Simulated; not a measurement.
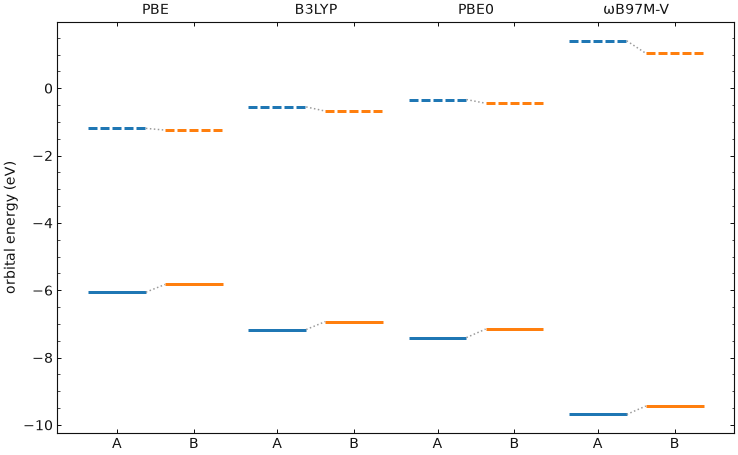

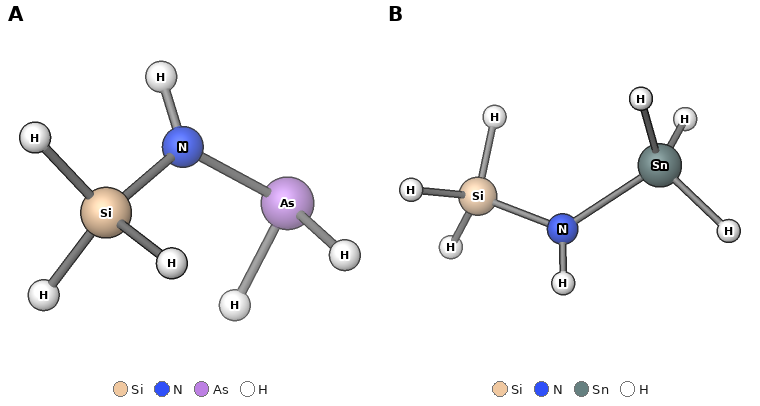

One change: A, SiAsNH₆ (SMILES [SiH3]N[AsH2]), becomes B, SnSiNH₇ (SMILES [SiH3][NH][SnH3]). AsH₂ on N is replaced by SnH₃. HOMO (solid) and LUMO (dashed) computed in def2-TZVPP at PBE0-D4/def2-TZVP geometries, both minima by their frequencies, gas phase. Empty levels above zero depend strongly on the basis.

### What does the change do to HOMO and LUMO?

PBE: the HOMO rises by 0.23 eV, the LUMO falls by 0.05 eV, and the separation goes from 4.86 to 4.58 eV. B3LYP: the HOMO rises by 0.24 eV, the LUMO falls by 0.13 eV, and the separation goes from 6.61 to 6.25 eV. PBE0: the HOMO rises by 0.25 eV, the LUMO falls by 0.11 eV, and the separation goes from 7.07 to 6.71 eV. ωB97M-V: the HOMO rises by 0.25 eV, the LUMO falls by 0.37 eV, and the separation goes from 11.10 to 10.47 eV.

### Do the functionals agree on the effect?

They agree on the direction for both levels; the HOMO shift lies between 0.23 and 0.25 eV and the LUMO shift between −0.37 and −0.05 eV, while the separations themselves differ by up to 6.2 eV between functionals.

Known limits of this run: core potentials past krypton; spin-orbit coupling is left out, and with Sn it can shift these values.
